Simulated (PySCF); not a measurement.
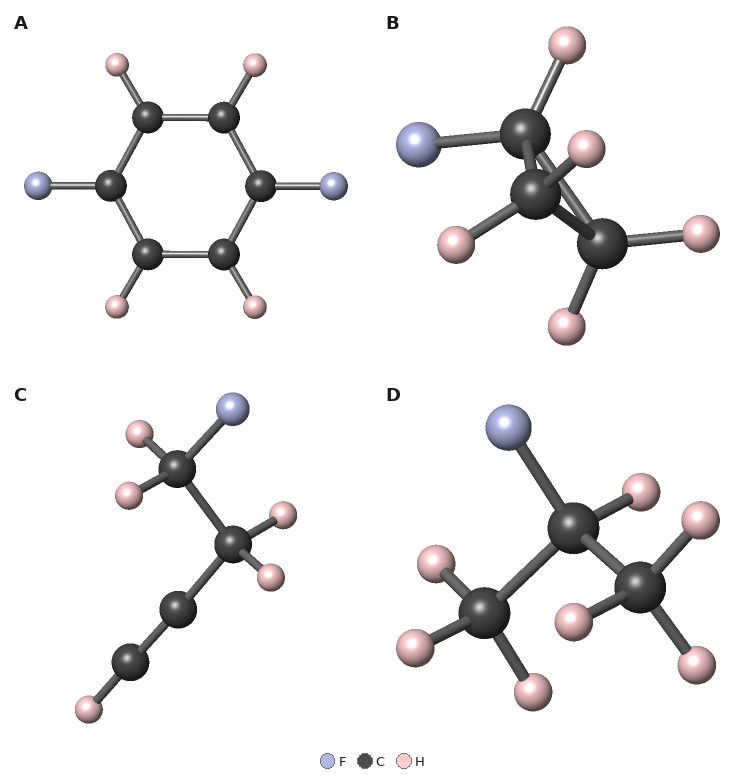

The picture comes from a calculation with PySCF.

Match each picture to its SMILES.
(1) Fc1ccc(F)cc1
(2) FC1CC1
(3) CC(C)F
(4) C#CCCF

Answer. A is (1), B is (2), C is (4), D is (3).

Timing: 4 timed runs behind this (inputs of 9 to 12 atoms) needed 9.6 to 29 s of wall time each, on one thread (processor not recorded).
